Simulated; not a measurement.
Run report: CH$_{3}$BClF, molecular dynamics (part 1 of 3)

CH$_{3}$BClF, computed with RHF/def2-SVP.

It belongs to a series of runs on one base structure; here: dynamics from the start. Figures and captions count atoms from 1; the log counts them from 0 in places.

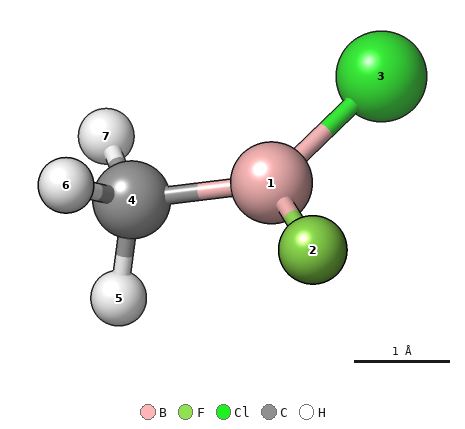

*The starting structure (ball-and-stick view, seen at a tilt; atoms are numbered from 1 in the order of the input).*

### Input file
```yaml
crystal:
  periodic: [false, false, false]
  atoms:
    - { symbol: B, position_ang: [0.002255, 0.002499, -0.043301] }
    - { symbol: F, position_ang: [0.012715, 0.002579, 1.267383] }
    - { symbol: Cl, position_ang: [1.581651, -0.007855, -0.840653] }
    - { symbol: C, position_ang: [-1.359644, 0.004266, -0.816096] }
    - { symbol: H, position_ang: [-1.914513, -0.902744, -0.557663] }
    - { symbol: H, position_ang: [-1.967533, 0.848128, -0.478248] }
    - { symbol: H, position_ang: [-1.24923, 0.053128, -1.897121] }
basis:
  gaussian: { orbitals: def2-SVP }
hamiltonian:
  xc: hf
md:
  timestep: 0.5
  n_steps: 250
  ensemble: nvt_langevin
  temperature: 700.0
  initial_velocities: maxwell_boltzmann
  seed: 168367
  friction: 0.005
```

Run as:
```bash
dft run input.yaml --threads 1 --pin off --max-ram 2048MiB --backend cpu --events-out ev --progress --plain --runs-dir out
```

### What the program printed
```
Engine: dft, aarch64-unknown-linux-gnu
Functional definition: HF
  exchange = exact_x
  correlation = 0
805 factors; integrals over basis functions are off by at most 5.6e-4 eV
mean field evaluation 1: about -16952.8990 eV, gradient 2.9e1 eV
mean field evaluation 2: about -16953.0114 eV, gradient 2.9e1 eV
mean field evaluation 4: about -16955.0128 eV, gradient 2.9e0 eV
mean field evaluation 8: about -16955.0460 eV, gradient 1.6e-4 eV
mean field -16955.04601110 eV, -623.0864483650 hartree, gradient 3.1e-5 eV, S^2 0.000000; 0 other end points of the search recorded, 0 dependent functions left out
the calculation of the forces begins
reference -16955.04601110 eV, -623.0864483650 hartree; 20, 20 occupied and 55, 55 virtual orbitals, 805 factors
md step     0: t =     0.00 fs  T =   600.0 K  F+E_penalty+E_count = -16955.04601110 eV  E_kin = 0.542892 eV  (34 SCF iters)
these checks for a lower state are left out or cut short: starts, cluster_reference, orbital_swaps, neighbouring_geometries, increment
805 factors; integrals over basis functions are off by at most 5.5e-4 eV
mean field evaluation 16: about -16955.0211 eV, gradient 8.4e-3 eV
mean field -16955.02113290 eV, -623.0855341080 hartree, gradient 8.8e-5 eV, S^2 0.000000; 0 other end points of the search recorded, 0 dependent functions left out
the calculation of the forces begins
reference -16955.02113290 eV, -623.0855341080 hartree; 20, 20 occupied and 55, 55 virtual orbitals, 805 factors
md step     1: t =     0.50 fs  T =   610.2 K  F+E_penalty+E_count = -16955.02113290 eV  E_kin = 0.552097 eV  (34 SCF iters)
[... from here on the SCF iterations and repeated set-up lines of each step are left out, up to the last step ...]
md step     2: t =     1.00 fs  T =   563.6 K  F+E_penalty+E_count = -16954.95122636 eV  E_kin = 0.509965 eV  (33 SCF iters)
md step     3: t =     1.50 fs  T =   460.4 K  F+E_penalty+E_count = -16954.86285324 eV  E_kin = 0.416613 eV  (33 SCF iters)
md step     4: t =     2.00 fs  T =   353.5 K  F+E_penalty+E_count = -16954.79393437 eV  E_kin = 0.319840 eV  (35 SCF iters)
md step     5: t =     2.50 fs  T =   332.8 K  F+E_penalty+E_count = -16954.77435608 eV  E_kin = 0.301085 eV  (34 SCF iters)
md step     6: t =     3.00 fs  T =   340.7 K  F+E_penalty+E_count = -16954.80715702 eV  E_kin = 0.308274 eV  (34 SCF iters)
md step     7: t =     3.50 fs  T =   434.1 K  F+E_penalty+E_count = -16954.86879554 eV  E_kin = 0.392755 eV  (34 SCF iters)
md step     8: t =     4.00 fs  T =   483.1 K  F+E_penalty+E_count = -16954.92442022 eV  E_kin = 0.437117 eV  (33 SCF iters)
md step     9: t =     4.50 fs  T =   508.2 K  F+E_penalty+E_count = -16954.94502808 eV  E_kin = 0.459838 eV  (33 SCF iters)
md step    10: t =     5.00 fs  T =   463.2 K  F+E_penalty+E_count = -16954.92289709 eV  E_kin = 0.419073 eV  (33 SCF iters)
md step    11: t =     5.50 fs  T =   404.5 K  F+E_penalty+E_count = -16954.86808571 eV  E_kin = 0.366018 eV  (33 SCF iters)
md step    12: t =     6.00 fs  T =   342.1 K  F+E_penalty+E_count = -16954.79876947 eV  E_kin = 0.309572 eV  (33 SCF iters)
md step    13: t =     6.50 fs  T =   260.3 K  F+E_penalty+E_count = -16954.73739750 eV  E_kin = 0.235563 eV  (33 SCF iters)
md step    14: t =     7.00 fs  T =   223.8 K  F+E_penalty+E_count = -16954.69988537 eV  E_kin = 0.202495 eV  (35 SCF iters)
md step    15: t =     7.50 fs  T =   234.2 K  F+E_penalty+E_count = -16954.69456702 eV  E_kin = 0.211871 eV  (34 SCF iters)
md step    16: t =     8.00 fs  T =   249.1 K  F+E_penalty+E_count = -16954.72117089 eV  E_kin = 0.225346 eV  (34 SCF iters)
md step    17: t =     8.50 fs  T =   317.9 K  F+E_penalty+E_count = -16954.77449471 eV  E_kin = 0.287657 eV  (34 SCF iters)
md step    18: t =     9.00 fs  T =   354.0 K  F+E_penalty+E_count = -16954.84103450 eV  E_kin = 0.320288 eV  (34 SCF iters)
md step    19: t =     9.50 fs  T =   425.8 K  F+E_penalty+E_count = -16954.90257515 eV  E_kin = 0.385260 eV  (33 SCF iters)
md step    20: t =    10.00 fs  T =   458.2 K  F+E_penalty+E_count = -16954.94336779 eV  E_kin = 0.414583 eV  (55 SCF iters)
md step    21: t =    10.50 fs  T =   471.4 K  F+E_penalty+E_count = -16954.95186419 eV  E_kin = 0.426522 eV  (34 SCF iters)
md step    22: t =    11.00 fs  T =   438.0 K  F+E_penalty+E_count = -16954.92292811 eV  E_kin = 0.396277 eV  (33 SCF iters)
md step    23: t =    11.50 fs  T =   373.1 K  F+E_penalty+E_count = -16954.86619662 eV  E_kin = 0.337586 eV  (34 SCF iters)
md step    24: t =    12.00 fs  T =   304.7 K  F+E_penalty+E_count = -16954.81042663 eV  E_kin = 0.275669 eV  (33 SCF iters)
md step    25: t =    12.50 fs  T =   279.8 K  F+E_penalty+E_count = -16954.78301610 eV  E_kin = 0.253187 eV  (34 SCF iters)
md step    26: t =    13.00 fs  T =   302.8 K  F+E_penalty+E_count = -16954.80125853 eV  E_kin = 0.273972 eV  (34 SCF iters)
md step    27: t =    13.50 fs  T =   366.9 K  F+E_penalty+E_count = -16954.86212624 eV  E_kin = 0.331939 eV  (34 SCF iters)
md step    28: t =    14.00 fs  T =   443.6 K  F+E_penalty+E_count = -16954.93238114 eV  E_kin = 0.401399 eV  (37 SCF iters)
md step    29: t =    14.50 fs  T =   491.1 K  F+E_penalty+E_count = -16954.97713968 eV  E_kin = 0.444371 eV  (36 SCF iters)
md step    30: t =    15.00 fs  T =   483.2 K  F+E_penalty+E_count = -16954.98161396 eV  E_kin = 0.437208 eV  (35 SCF iters)
md step    31: t =    15.50 fs  T =   459.4 K  F+E_penalty+E_count = -16954.94668632 eV  E_kin = 0.415682 eV  (35 SCF iters)
md step    32: t =    16.00 fs  T =   367.9 K  F+E_penalty+E_count = -16954.88496311 eV  E_kin = 0.332843 eV  (36 SCF iters)
md step    33: t =    16.50 fs  T =   299.8 K  F+E_penalty+E_count = -16954.81704724 eV  E_kin = 0.271310 eV  (37 SCF iters)
md step    34: t =    17.00 fs  T =   227.2 K  F+E_penalty+E_count = -16954.76202347 eV  E_kin = 0.205571 eV  (36 SCF iters)
md step    35: t =    17.50 fs  T =   195.2 K  F+E_penalty+E_count = -16954.73443041 eV  E_kin = 0.176613 eV  (36 SCF iters)
md step    36: t =    18.00 fs  T =   184.4 K  F+E_penalty+E_count = -16954.74072598 eV  E_kin = 0.166873 eV  (36 SCF iters)
md step    37: t =    18.50 fs  T =   227.9 K  F+E_penalty+E_count = -16954.77592417 eV  E_kin = 0.206195 eV  (36 SCF iters)
md step    38: t =    19.00 fs  T =   299.3 K  F+E_penalty+E_count = -16954.82928606 eV  E_kin = 0.270803 eV  (35 SCF iters)
md step    39: t =    19.50 fs  T =   360.9 K  F+E_penalty+E_count = -16954.88764897 eV  E_kin = 0.326558 eV  (35 SCF iters)
md step    40: t =    20.00 fs  T =   403.8 K  F+E_penalty+E_count = -16954.93286238 eV  E_kin = 0.365339 eV  (36 SCF iters)
md step    41: t =    20.50 fs  T =   416.5 K  F+E_penalty+E_count = -16954.94898225 eV  E_kin = 0.376868 eV  (35 SCF iters)
md step    42: t =    21.00 fs  T =   383.1 K  F+E_penalty+E_count = -16954.92958277 eV  E_kin = 0.346605 eV  (35 SCF iters)
md step    43: t =    21.50 fs  T =   320.1 K  F+E_penalty+E_count = -16954.87934059 eV  E_kin = 0.289624 eV  (35 SCF iters)
md step    44: t =    22.00 fs  T =   238.8 K  F+E_penalty+E_count = -16954.81755113 eV  E_kin = 0.216047 eV  (36 SCF iters)
md step    45: t =    22.50 fs  T =   187.5 K  F+E_penalty+E_count = -16954.76997834 eV  E_kin = 0.169635 eV  (35 SCF iters)
md step    46: t =    23.00 fs  T =   167.7 K  F+E_penalty+E_count = -16954.75728870 eV  E_kin = 0.151749 eV  (36 SCF iters)
md step    47: t =    23.50 fs  T =   199.3 K  F+E_penalty+E_count = -16954.78025058 eV  E_kin = 0.180319 eV  (35 SCF iters)
md step    48: t =    24.00 fs  T =   257.7 K  F+E_penalty+E_count = -16954.81956664 eV  E_kin = 0.233138 eV  (35 SCF iters)
md step    49: t =    24.50 fs  T =   287.5 K  F+E_penalty+E_count = -16954.85149382 eV  E_kin = 0.260152 eV  (35 SCF iters)
md step    50: t =    25.00 fs  T =   293.2 K  F+E_penalty+E_count = -16954.85905847 eV  E_kin = 0.265295 eV  (35 SCF iters)
md step    51: t =    25.50 fs  T =   262.9 K  F+E_penalty+E_count = -16954.83982940 eV  E_kin = 0.237860 eV  (36 SCF iters)
md step    52: t =    26.00 fs  T =   220.3 K  F+E_penalty+E_count = -16954.80133606 eV  E_kin = 0.199350 eV  (57 SCF iters)
md step    53: t =    26.50 fs  T =   179.5 K  F+E_penalty+E_count = -16954.75477735 eV  E_kin = 0.162398 eV  (36 SCF iters)
md step    54: t =    27.00 fs  T =   147.9 K  F+E_penalty+E_count = -16954.71275484 eV  E_kin = 0.133866 eV  (36 SCF iters)
md step    55: t =    27.50 fs  T =   136.7 K  F+E_penalty+E_count = -16954.68922351 eV  E_kin = 0.123667 eV  (34 SCF iters)
md step    56: t =    28.00 fs  T =   133.9 K  F+E_penalty+E_count = -16954.69035771 eV  E_kin = 0.121174 eV  (34 SCF iters)
md step    57: t =    28.50 fs  T =   142.2 K  F+E_penalty+E_count = -16954.71586894 eV  E_kin = 0.128625 eV  (34 SCF iters)
md step    58: t =    29.00 fs  T =   220.6 K  F+E_penalty+E_count = -16954.76375546 eV  E_kin = 0.199564 eV  (34 SCF iters)
md step    59: t =    29.50 fs  T =   296.3 K  F+E_penalty+E_count = -16954.82658331 eV  E_kin = 0.268119 eV  (34 SCF iters)
md step    60: t =    30.00 fs  T =   368.8 K  F+E_penalty+E_count = -16954.89003137 eV  E_kin = 0.333734 eV  (33 SCF iters)
md step    61: t =    30.50 fs  T =   432.8 K  F+E_penalty+E_count = -16954.93781695 eV  E_kin = 0.391571 eV  (33 SCF iters)
md step    62: t =    31.00 fs  T =   435.3 K  F+E_penalty+E_count = -16954.95835585 eV  E_kin = 0.393849 eV  (33 SCF iters)
md step    63: t =    31.50 fs  T =   433.0 K  F+E_penalty+E_count = -16954.95051786 eV  E_kin = 0.391781 eV  (34 SCF iters)
md step    64: t =    32.00 fs  T =   390.8 K  F+E_penalty+E_count = -16954.92517984 eV  E_kin = 0.353562 eV  (33 SCF iters)
md step    65: t =    32.50 fs  T =   400.0 K  F+E_penalty+E_count = -16954.89987040 eV  E_kin = 0.361947 eV  (33 SCF iters)
md step    66: t =    33.00 fs  T =   387.3 K  F+E_penalty+E_count = -16954.88651632 eV  E_kin = 0.350420 eV  (34 SCF iters)
md step    67: t =    33.50 fs  T =   406.9 K  F+E_penalty+E_count = -16954.89312580 eV  E_kin = 0.368204 eV  (34 SCF iters)
md step    68: t =    34.00 fs  T =   398.6 K  F+E_penalty+E_count = -16954.91356352 eV  E_kin = 0.360692 eV  (34 SCF iters)
md step    69: t =    34.50 fs  T =   429.9 K  F+E_penalty+E_count = -16954.93799165 eV  E_kin = 0.389008 eV  (34 SCF iters)
md step    70: t =    35.00 fs  T =   432.0 K  F+E_penalty+E_count = -16954.95441735 eV  E_kin = 0.390927 eV  (35 SCF iters)
md step    71: t =    35.50 fs  T =   446.7 K  F+E_penalty+E_count = -16954.94973049 eV  E_kin = 0.404145 eV  (35 SCF iters)
md step    72: t =    36.00 fs  T =   404.0 K  F+E_penalty+E_count = -16954.92400656 eV  E_kin = 0.365528 eV  (34 SCF iters)
md step    73: t =    36.50 fs  T =   390.3 K  F+E_penalty+E_count = -16954.88522062 eV  E_kin = 0.353191 eV  (35 SCF iters)
md step    74: t =    37.00 fs  T =   345.2 K  F+E_penalty+E_count = -16954.83794227 eV  E_kin = 0.312329 eV  (34 SCF iters)
md step    75: t =    37.50 fs  T =   269.4 K  F+E_penalty+E_count = -16954.79213046 eV  E_kin = 0.243754 eV  (35 SCF iters)
md step    76: t =    38.00 fs  T =   262.0 K  F+E_penalty+E_count = -16954.75771282 eV  E_kin = 0.237085 eV  (35 SCF iters)
md step    77: t =    38.50 fs  T =   228.2 K  F+E_penalty+E_count = -16954.73991069 eV  E_kin = 0.206513 eV  (34 SCF iters)
md step    78: t =    39.00 fs  T =   239.2 K  F+E_penalty+E_count = -16954.74169711 eV  E_kin = 0.216420 eV  (34 SCF iters)
md step    79: t =    39.50 fs  T =   273.3 K  F+E_penalty+E_count = -16954.76096355 eV  E_kin = 0.247283 eV  (34 SCF iters)
md step    80: t =    40.00 fs  T =   304.1 K  F+E_penalty+E_count = -16954.78958683 eV  E_kin = 0.275177 eV  (34 SCF iters)
md step    81: t =    40.50 fs  T =   351.2 K  F+E_penalty+E_count = -16954.81725663 eV  E_kin = 0.317728 eV  (35 SCF iters)
md step    82: t =    41.00 fs  T =   369.0 K  F+E_penalty+E_count = -16954.83166637 eV  E_kin = 0.333905 eV  (34 SCF iters)
md step    83: t =    41.50 fs  T =   368.0 K  F+E_penalty+E_count = -16954.82420875 eV  E_kin = 0.332977 eV  (34 SCF iters)
md step    84: t =    42.00 fs  T =   334.0 K  F+E_penalty+E_count = -16954.79555588 eV  E_kin = 0.302178 eV  (36 SCF iters)
md step    85: t =    42.50 fs  T =   299.3 K  F+E_penalty+E_count = -16954.75521998 eV  E_kin = 0.270772 eV  (36 SCF iters)
md step    86: t =    43.00 fs  T =   270.9 K  F+E_penalty+E_count = -16954.72116461 eV  E_kin = 0.245110 eV  (56 SCF iters)
md step    87: t =    43.50 fs  T =   268.3 K  F+E_penalty+E_count = -16954.70689910 eV  E_kin = 0.242793 eV  (35 SCF iters)
md step    88: t =    44.00 fs  T =   287.0 K  F+E_penalty+E_count = -16954.71684645 eV  E_kin = 0.259690 eV  (35 SCF iters)
md step    89: t =    44.50 fs  T =   322.0 K  F+E_penalty+E_count = -16954.74810309 eV  E_kin = 0.291389 eV  (35 SCF iters)
md step    90: t =    45.00 fs  T =   357.5 K  F+E_penalty+E_count = -16954.78298316 eV  E_kin = 0.323455 eV  (35 SCF iters)
md step    91: t =    45.50 fs  T =   385.1 K  F+E_penalty+E_count = -16954.80776747 eV  E_kin = 0.348408 eV  (33 SCF iters)
md step    92: t =    46.00 fs  T =   405.9 K  F+E_penalty+E_count = -16954.81807106 eV  E_kin = 0.367257 eV  (33 SCF iters)
md step    93: t =    46.50 fs  T =   403.3 K  F+E_penalty+E_count = -16954.81195377 eV  E_kin = 0.364937 eV  (33 SCF iters)
md step    94: t =    47.00 fs  T =   407.9 K  F+E_penalty+E_count = -16954.79342231 eV  E_kin = 0.369066 eV  (33 SCF iters)
md step    95: t =    47.50 fs  T =   397.7 K  F+E_penalty+E_count = -16954.77203422 eV  E_kin = 0.359832 eV  (33 SCF iters)
md step    96: t =    48.00 fs  T =   375.6 K  F+E_penalty+E_count = -16954.75629798 eV  E_kin = 0.339893 eV  (33 SCF iters)
md step    97: t =    48.50 fs  T =   376.1 K  F+E_penalty+E_count = -16954.75208180 eV  E_kin = 0.340318 eV  (34 SCF iters)
md step    98: t =    49.00 fs  T =   410.4 K  F+E_penalty+E_count = -16954.76422323 eV  E_kin = 0.371383 eV  (34 SCF iters)
md step    99: t =    49.50 fs  T =   422.8 K  F+E_penalty+E_count = -16954.79237551 eV  E_kin = 0.382570 eV  (33 SCF iters)
md step   100: t =    50.00 fs  T =   455.2 K  F+E_penalty+E_count = -16954.83115583 eV  E_kin = 0.411871 eV  (33 SCF iters)
md step   101: t =    50.50 fs  T =   499.4 K  F+E_penalty+E_count = -16954.87168379 eV  E_kin = 0.451845 eV  (33 SCF iters)
md step   102: t =    51.00 fs  T =   528.3 K  F+E_penalty+E_count = -16954.90561948 eV  E_kin = 0.478050 eV  (33 SCF iters)
md step   103: t =    51.50 fs  T =   546.5 K  F+E_penalty+E_count = -16954.92701852 eV  E_kin = 0.494479 eV  (33 SCF iters)
md step   104: t =    52.00 fs  T =   546.7 K  F+E_penalty+E_count = -16954.93242521 eV  E_kin = 0.494676 eV  (33 SCF iters)
md step   105: t =    52.50 fs  T =   529.5 K  F+E_penalty+E_count = -16954.92243975 eV  E_kin = 0.479143 eV  (33 SCF iters)
md step   106: t =    53.00 fs  T =   517.9 K  F+E_penalty+E_count = -16954.90422424 eV  E_kin = 0.468617 eV  (34 SCF iters)
md step   107: t =    53.50 fs  T =   484.2 K  F+E_penalty+E_count = -16954.88603090 eV  E_kin = 0.438115 eV  (33 SCF iters)
md step   108: t =    54.00 fs  T =   457.6 K  F+E_penalty+E_count = -16954.87734058 eV  E_kin = 0.414047 eV  (34 SCF iters)
md step   109: t =    54.50 fs  T =   460.1 K  F+E_penalty+E_count = -16954.87685392 eV  E_kin = 0.416266 eV  (34 SCF iters)
md step   110: t =    55.00 fs  T =   455.2 K  F+E_penalty+E_count = -16954.87605735 eV  E_kin = 0.411850 eV  (34 SCF iters)
md step   111: t =    55.50 fs  T =   427.8 K  F+E_penalty+E_count = -16954.87052691 eV  E_kin = 0.387045 eV  (34 SCF iters)
md step   112: t =    56.00 fs  T =   387.6 K  F+E_penalty+E_count = -16954.85757169 eV  E_kin = 0.350745 eV  (34 SCF iters)
md step   113: t =    56.50 fs  T =   387.3 K  F+E_penalty+E_count = -16954.83960013 eV  E_kin = 0.350448 eV  (34 SCF iters)
md step   114: t =    57.00 fs  T =   367.4 K  F+E_penalty+E_count = -16954.81896183 eV  E_kin = 0.332425 eV  (35 SCF iters)
md step   115: t =    57.50 fs  T =   335.3 K  F+E_penalty+E_count = -16954.79772318 eV  E_kin = 0.303385 eV  (34 SCF iters)
md step   116: t =    58.00 fs  T =   316.3 K  F+E_penalty+E_count = -16954.77943942 eV  E_kin = 0.286228 eV  (34 SCF iters)
md step   117: t =    58.50 fs  T =   305.6 K  F+E_penalty+E_count = -16954.76510289 eV  E_kin = 0.276490 eV  (36 SCF iters)
md step   118: t =    59.00 fs  T =   287.0 K  F+E_penalty+E_count = -16954.75753864 eV  E_kin = 0.259721 eV  (36 SCF iters)
md step   119: t =    59.50 fs  T =   285.8 K  F+E_penalty+E_count = -16954.75591614 eV  E_kin = 0.258617 eV  (36 SCF iters)
md step   120: t =    60.00 fs  T =   297.9 K  F+E_penalty+E_count = -16954.75591632 eV  E_kin = 0.269503 eV  (57 SCF iters)
md step   121: t =    60.50 fs  T =   308.1 K  F+E_penalty+E_count = -16954.75834829 eV  E_kin = 0.278780 eV  (36 SCF iters)
md step   122: t =    61.00 fs  T =   342.8 K  F+E_penalty+E_count = -16954.76380249 eV  E_kin = 0.310136 eV  (36 SCF iters)
md step   123: t =    61.50 fs  T =   346.8 K  F+E_penalty+E_count = -16954.76812748 eV  E_kin = 0.313785 eV  (36 SCF iters)
md step   124: t =    62.00 fs  T =   386.3 K  F+E_penalty+E_count = -16954.76920229 eV  E_kin = 0.349543 eV  (36 SCF iters)
md step   125: t =    62.50 fs  T =   401.6 K  F+E_penalty+E_count = -16954.76343340 eV  E_kin = 0.363415 eV  (35 SCF iters)
md step   126: t =    63.00 fs  T =   390.1 K  F+E_penalty+E_count = -16954.75253228 eV  E_kin = 0.352932 eV  (36 SCF iters)
md step   127: t =    63.50 fs  T =   373.3 K  F+E_penalty+E_count = -16954.74185905 eV  E_kin = 0.337789 eV  (36 SCF iters)
md step   128: t =    64.00 fs  T =   366.9 K  F+E_penalty+E_count = -16954.73600319 eV  E_kin = 0.331975 eV  (36 SCF iters)
md step   129: t =    64.50 fs  T =   377.0 K  F+E_penalty+E_count = -16954.73968463 eV  E_kin = 0.341120 eV  (36 SCF iters)
md step   130: t =    65.00 fs  T =   405.1 K  F+E_penalty+E_count = -16954.75326607 eV  E_kin = 0.366567 eV  (36 SCF iters)
md step   131: t =    65.50 fs  T =   435.6 K  F+E_penalty+E_count = -16954.77457276 eV  E_kin = 0.394103 eV  (36 SCF iters)
md step   132: t =    66.00 fs  T =   451.8 K  F+E_penalty+E_count = -16954.79561525 eV  E_kin = 0.408784 eV  (36 SCF iters)
md step   133: t =    66.50 fs  T =   479.6 K  F+E_penalty+E_count = -16954.80582477 eV  E_kin = 0.433923 eV  (36 SCF iters)
md step   134: t =    67.00 fs  T =   475.1 K  F+E_penalty+E_count = -16954.80013352 eV  E_kin = 0.429915 eV  (36 SCF iters)
md step   135: t =    67.50 fs  T =   418.9 K  F+E_penalty+E_count = -16954.78078893 eV  E_kin = 0.379037 eV  (36 SCF iters)
```

The run behind this (7 atoms in its input) needed 3.1 min of wall time on one thread of Arm Neoverse V2, with a peak memory of 0.15 GiB. The host was shared, so the time is rough. The program was a development build.
